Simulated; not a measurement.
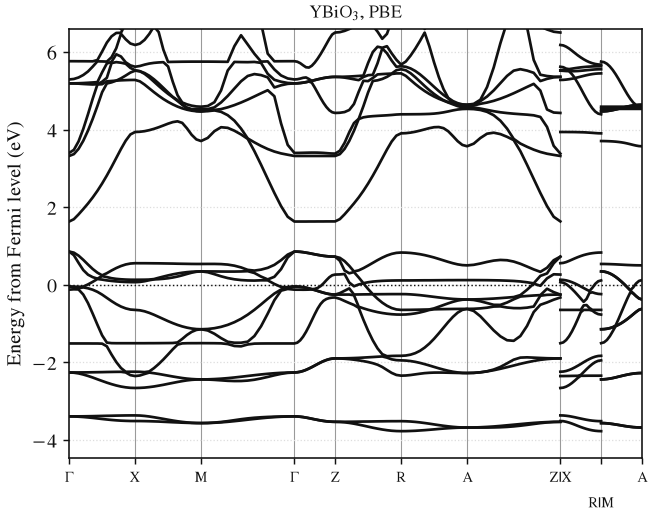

Band structure. Energies are counted from the Fermi level.

What lattice type does the k path imply?

A primitive tetragonal lattice: the path Γ–X–M–Γ–Z–R–A–Z|X–R|M–A runs through the special points of its Brillouin zone.

The material is YBiO₃, space group P4/mmm (No. 123), 5 atoms in the cell.

Level of theory: DFT PBE, scalar-relativistic, plane waves, PAW, no spin polarisation, 8×8×6 k mesh, Gaussian smearing of 0.1 eV.

Metal, semiconductor or insulator?

A metal: 2 bands cross the Fermi level along this path.

By band count a gap could open at this filling. What closes it?

The last band that the electron count would fill rises to 0.35 eV above the Fermi level at M, leaving holes there, and the next band dips to 0.16 eV below it between X and R, holding electrons: an overlap of 0.51 eV.

Which levels at R lie nearest to the Fermi level?

At R the nearest levels lie 0.24 eV below and 0.12 eV above the Fermi level.

The structure is an invented one, so it need not be a known or stable phase. Spin-orbit coupling is left out, which matters for Bi.

Run time: the PBE single point behind this (5 atoms in its input) took 75 s of wall time on one thread of Arm Neoverse V2, with a peak memory of 0.65 GiB. Launch command: `dft run input.yaml --threads 1 --pin off --max-ram 2560MiB --backend cpu --events-out ev --progress --plain --runs-dir out`. The host was shared, so the time is rough. The program was a development build.
